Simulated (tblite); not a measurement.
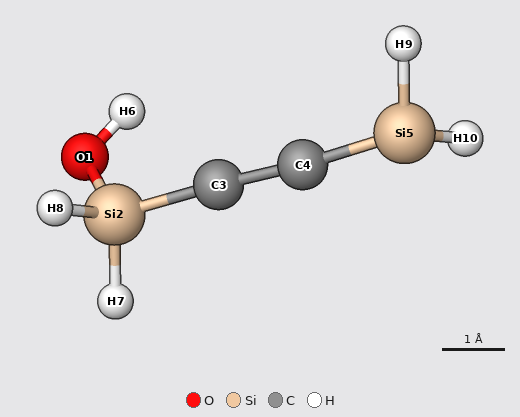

Figure 1. The structure as given in the input (ball-and-stick view, seen at a tilt; atoms are numbered from 1 in the order of the input). Bond lengths as drawn: C–C 1.52 Å, C–Si 1.82 to 1.86 Å, H–O 1.04 Å, H–Si 1.45 to 1.54 Å and O–Si 1.60 Å.

Run report: C₂H₅OSi₂, polarizability calculation

- system: C₂H₅OSi₂, multiplicity 2, SMILES O[SiH2]C#C[SiH2]
- method: GFN2-xTB, R-SCC, ddCPCM solvent (tblite 0.8.0)

A bond length was changed on purpose from its optimised value.

### The input (calc.py)
```python
import json
import numpy as np
from tblite.interface import Calculator
from tblite.library import ffi

symbols = ["O", "Si", "C", "C", "Si", "H", "H", "H", "H", "H"]
numbers = np.array([8, 14, 6, 6, 14, 1, 1, 1, 1, 1])
positions = np.array([
    [-2.192900, -1.686600, -0.031800],
    [-0.607200, -1.879900, 0.092500],
    [0.279200, -0.243600, 0.023900],
    [1.092889, 1.036289, -0.008988],
    [1.908889, 2.661389, -0.081488],
    [-2.508800, -0.698100, -0.134000],
    [-0.136200, -2.750700, -1.012800],
    [-0.298600, -2.556600, 1.366300],
    [1.458089, 3.558189, 1.091512],
    [1.630989, 3.362889, -1.324088],
]) / 0.5291772

def dipole(field):
    calculator = Calculator("GFN2-xTB", numbers, positions, charge=0, uhf=1)
    calculator.set("verbosity", 0)
    calculator.set("accuracy", 0.01)
    calculator.add("ddX-solvation", 8.93, "cpcm")
    calculator.add("electric-field", ffi.new("double[3]", list(field)))
    return calculator.singlepoint()

F = 0.001  # field step, atomic units
sp = dipole([0.0, 0.0, 0.0])
alpha = np.array([(dipole(F * v).get('dipole') - dipole(-F * v).get('dipole')) / (2 * F) for v in np.eye(3)])
print(f"E = {sp.get('energy'):.8f} Eh")
print("polarizability tensor (bohr^3)")
for row in alpha:
    print("".join(f"{v:12.4f}" for v in row))
w = np.linalg.eigvalsh((alpha + alpha.T) / 2)
print("principal values", np.round(w, 3), " isotropic %.3f" % w.mean())
out = {k: np.asarray(sp.get(k)).tolist() for k in ("energy", "gradient", "charges", "dipole", "orbital-energies", "orbital-occupations")}
out.update(symbols=symbols, positions=(positions * 0.529177210903).tolist(), alpha=alpha.tolist())
json.dump(out, open("results.json", "w"))
```

Hardware: 1 thread of Arm Neoverse V1, 24 GiB of memory available, shared host.

Run as:
```bash
python calc.py
```

### Output
```
E = -14.18067563 Eh
polarizability tensor (bohr^3)
    114.5857     93.6077     -2.4118
     93.6187    240.5803     -3.0036
     -2.4118     -3.0018     65.0358
principal values [ 64.133  65.586 290.483]  isotropic 140.067
```

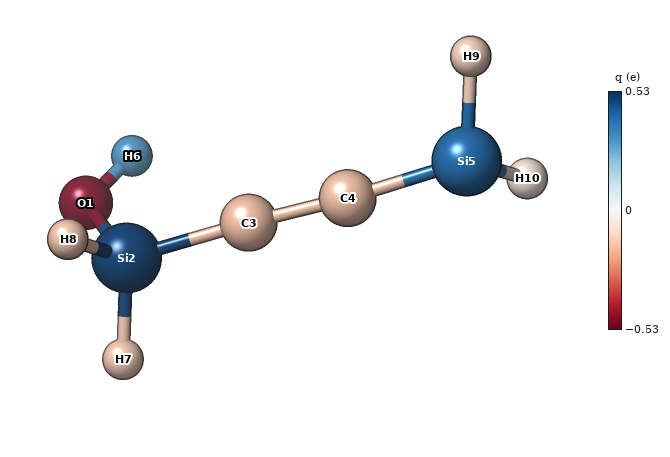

Figure 2. Mulliken charges, as the colour of each atom (ball-and-stick view, seen at a tilt; atoms are numbered from 1 in the order of the input). By element: O −0.50, Si +0.39 to +0.50, C −0.15 to −0.14 and H −0.13 to +0.33 e.

### Summary

```csv
quantity,value
outcome,converged
total energy,−14.180676 hartree
basis functions,35
largest force,10.650 eV/Å
dipole moment,4.23 D
wall time,1.5 s
peak memory,0.11 GiB
```

### Notes

The record of the run, not the program, notes: no spin polarisation.
